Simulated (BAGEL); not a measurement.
# B3LYP/def2-SVPD (density fitting with qzvpp-jkfit) run of BPH6 (SMILES [BH3-][PH3+])

Aim: the energy change on altering one bond length of BPH6 at B3LYP/def2-SVPD (density fitting with qzvpp-jkfit), from 2 runs. 

Program for the calculation: BAGEL 1.2.2.

12 further runs of the same task are left out: 12 set aside as unsound or not needed.

## Step 1: The molecule

BPH6 has 8 atoms, charge 0, and is taken as a singlet. SMILES: `[BH3-][PH3+]`. Geometry: relaxed at PBE0-D4/def2-TZVP.

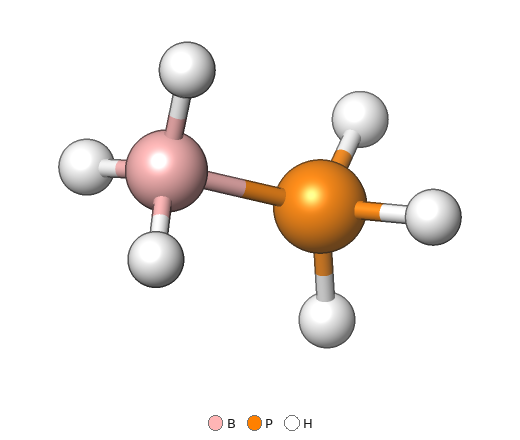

The structure, seen from a chosen angle (boron pink, phosphorus orange, hydrogen white).

## Step 2: The energy at B3LYP/def2-SVPD (density fitting with qzvpp-jkfit)

Contents of input.json:

```json
{ "bagel": [

{
  "title": "molecule",
  "basis": "def2-svpd.json",
  "df_basis": "qzvpp-jkfit",
  "angstrom": "true",
  "geometry": [
    { "atom": "B", "xyz": [      -0.556100,       0.227200,      -0.914000 ] },
    { "atom": "P", "xyz": [       0.433900,      -0.181600,       0.667700 ] },
    { "atom": "H", "xyz": [      -1.693400,       0.343100,      -0.520100 ] },
    { "atom": "H", "xyz": [      -0.367800,      -0.730200,      -1.628000 ] },
    { "atom": "H", "xyz": [      -0.055500,       1.254200,      -1.309900 ] },
    { "atom": "H", "xyz": [       0.418800,       0.755700,       1.718800 ] },
    { "atom": "H", "xyz": [       1.823100,      -0.380300,       0.547100 ] },
    { "atom": "H", "xyz": [       0.089200,      -1.345200,       1.382600 ] }
  ]
},

{ "title": "ks", "xc_func": "b3lyp" },

{ "title": "print", "file": "orbitals.molden", "orbitals": "true" }

]}
```

The basis set def2-SVPD is read from a file made from the Basis Set Exchange's data (not shown).

Run with:

```sh
$ BAGEL_NUM_THREADS=1 BAGEL input.json > input.out
```

Output:

```text
* using 1 threads per process

  ===============================================================
  ===============================================================

  *** Geometry ***

  { "atom" : "B", "xyz" : [     -1.050877,      0.429346,     -1.727210 ] },
  { "atom" : "P", "xyz" : [      0.819952,     -0.343174,      1.261770 ] },
  { "atom" : "H", "xyz" : [     -3.200062,      0.648365,     -0.982847 ] },
  { "atom" : "H", "xyz" : [     -0.695041,     -1.379878,     -3.076474 ] },
  { "atom" : "H", "xyz" : [     -0.104880,      2.370095,     -2.475352 ] },
  { "atom" : "H", "xyz" : [      0.791417,      1.428066,      3.248061 ] },
  { "atom" : "H", "xyz" : [      3.445160,     -0.718663,      1.033869 ] },
  { "atom" : "H", "xyz" : [      0.168564,     -2.542060,      2.612735 ] },

  Number of auxiliary basis functions:      311

  Since a DF basis is specified, we compute 2- and 3-index integrals:
    o Being stored without compression. Storage requirement is 0.021 GB

  Number of basis functions:       92
  Number of electrons      :       26

    * METHOD: MOLECULE                             0.10

  *** Kohn-Sham DFT ***

    * Removing 12750 points whose weight is below 1.00e-10
    * Grid points: 106498

  === Nuclear Repulsion ===
    59.5445171562

       - DIIS with orbital gradients will be used.

  === KS iteration (b3lyp / def2-svpd.json) ===
      0       -345.77787442          0.07941413           0.25
      1       -302.30312172          0.17124410           0.26
      2       -348.25195867          0.08769621           0.26
      3       -355.49285516          0.10431059           0.26
      4       -367.55822665          0.07339958           0.26
      5       -361.52864059          0.10489536           0.26
      6       -362.32334982          0.10215965           0.26
      7       -367.46431572          0.08009862           0.26
      8       -358.94745675          0.10053771           0.26
      9       -368.92665408          0.04638245           0.26
     10       -369.41713169          0.02685182           0.26
     11       -369.64726872          0.00987359           0.26
     12       -369.68456576          0.00236915           0.26
     13       -369.68679922          0.00080011           0.26
     14       -369.68706103          0.00009918           0.26
     15       -369.68706376          0.00003399           0.26
     16       -369.68706415          0.00000358           0.26
     17       -369.68706415          0.00000094           0.26
     18       -369.68706415          0.00000051           0.26
     19       -369.68706415          0.00000008           0.26
     20       -369.68706415          0.00000005           0.26
     21       -369.68706415          0.00000001           0.26
    * SCF iteration converged.

    * Permanent dipole moment:
           (   -0.823225,     0.339942,    -1.315278) a.u.

    * METHOD: KS                                   6.19

    * METHOD: PRINT                                0.02

  ===============================================================
```

It took 6.6 s on 1 thread of Arm Neoverse V1, shared host; peak memory 0.44 GiB.

## Step 3: The distorted shape at the same level

Contents of input.json:

```json
{ "bagel": [

{
  "title": "molecule",
  "basis": "def2-svpd.json",
  "df_basis": "qzvpp-jkfit",
  "angstrom": true,
  "geometry": [
    { "atom": "B", "xyz": [   -0.706277,   -0.080894,   -0.795232 ] },
    { "atom": "P", "xyz": [    0.283723,   -0.489694,    0.786468 ] },
    { "atom": "H", "xyz": [   -1.843577,    0.035006,   -0.401332 ] },
    { "atom": "H", "xyz": [   -0.517977,   -1.038294,   -1.509232 ] },
    { "atom": "H", "xyz": [   -0.055500,    1.254200,   -1.309900 ] },
    { "atom": "H", "xyz": [    0.268623,    0.447606,    1.837568 ] },
    { "atom": "H", "xyz": [    1.672923,   -0.688394,    0.665868 ] },
    { "atom": "H", "xyz": [   -0.060977,   -1.653294,    1.501368 ] }
  ]
},
{ "title": "ks", "xc_func": "b3lyp" },
{ "title": "print", "file": "orbitals.molden", "orbitals": true }

]}
```

The basis set def2-SVPD is read from a file made from the Basis Set Exchange's data (not shown).

Run with:

```sh
$ BAGEL_NUM_THREADS=1 BAGEL input.json > input.out
```

Output:

```text
* using 1 threads per process

  ===============================================================
  ===============================================================

  *** Geometry ***

  { "atom" : "B", "xyz" : [     -1.334670,     -0.152868,     -1.502771 ] },
  { "atom" : "P", "xyz" : [      0.536159,     -0.925388,      1.486209 ] },
  { "atom" : "H", "xyz" : [     -3.483856,      0.066152,     -0.758408 ] },
  { "atom" : "H", "xyz" : [     -0.978835,     -1.962091,     -2.852035 ] },
  { "atom" : "H", "xyz" : [     -0.104880,      2.370095,     -2.475352 ] },
  { "atom" : "H", "xyz" : [      0.507624,      0.845853,      3.472500 ] },
  { "atom" : "H", "xyz" : [      3.161366,     -1.300876,      1.258308 ] },
  { "atom" : "H", "xyz" : [     -0.115230,     -3.124273,      2.837174 ] },

  Number of auxiliary basis functions:      311

  Since a DF basis is specified, we compute 2- and 3-index integrals:
    o Being stored without compression. Storage requirement is 0.021 GB

  Number of basis functions:       92
  Number of electrons      :       26

    * METHOD: MOLECULE                             0.10

  *** Kohn-Sham DFT ***

    * Removing 12402 points whose weight is below 1.00e-10
    * Grid points: 106846

  === Nuclear Repulsion ===
    58.6468589387

       - DIIS with orbital gradients will be used.

  === KS iteration (b3lyp / def2-svpd.json) ===
      0       -345.83020809          0.07581063           0.26
      1       -273.89279282          0.24286372           0.26
      2       -346.81285309          0.07949805           0.26
      3       -352.43515380          0.10329382           0.26
      4       -365.30229614          0.08687695           0.26
      5       -364.56517158          0.08883683           0.26
      6       -365.30373469          0.09039060           0.26
      7       -365.22131991          0.08086943           0.26
      8       -358.11415301          0.09663978           0.26
      9       -368.96290236          0.04293818           0.26
     10       -369.40346027          0.02490774           0.27
     11       -369.56198270          0.01508211           0.26
     12       -369.63702666          0.00711943           0.26
     13       -369.65557051          0.00262052           0.27
     14       -369.65837619          0.00036150           0.27
     15       -369.65842964          0.00008303           0.27
     16       -369.65843203          0.00001993           0.27
     17       -369.65843218          0.00000228           0.27
     18       -369.65843218          0.00000032           0.27
     19       -369.65843218          0.00000013           0.27
     20       -369.65843218          0.00000004           0.27
     21       -369.65843218          0.00000001           0.28
    * SCF iteration converged.

    * Permanent dipole moment:
           (   -0.739884,     0.551843,    -1.420849) a.u.

    * METHOD: KS                                   6.35

    * METHOD: PRINT                                0.02

  ===============================================================
```

It took 6.6 s on 1 thread of Arm Neoverse V1, shared host; peak memory 0.44 GiB.

## Step 4: Results

At B3LYP/def2-SVPD (density fitting with qzvpp-jkfit):

| quantity | value |
| --- | --- |
| first shape: total energy | -369.68706 Eh |
| first shape: dipole moment | 4.04 D |
| first shape: HOMO energy | -8.39 eV |
| first shape: LUMO energy | -0.20 eV |
| first shape: HOMO–LUMO gap | 8.19 eV |
| distorted shape: total energy | -369.65843 Eh |
| distorted shape: dipole moment | 4.31 D |
| distorted shape: HOMO energy | -7.54 eV |
| distorted shape: LUMO energy | -0.25 eV |
| distorted shape: HOMO–LUMO gap | 7.29 eV |
| energy change with the B1–H5 bond stretched from 1.209 to 1.572 Å | 0.779 eV |

What this shows: With the B1–H5 bond stretched from 1.209 to 1.572 Å the energy rises by 0.78 eV (75.2 kJ/mol). The first shape isn't relaxed at this level, so the change isn't measured from a minimum.
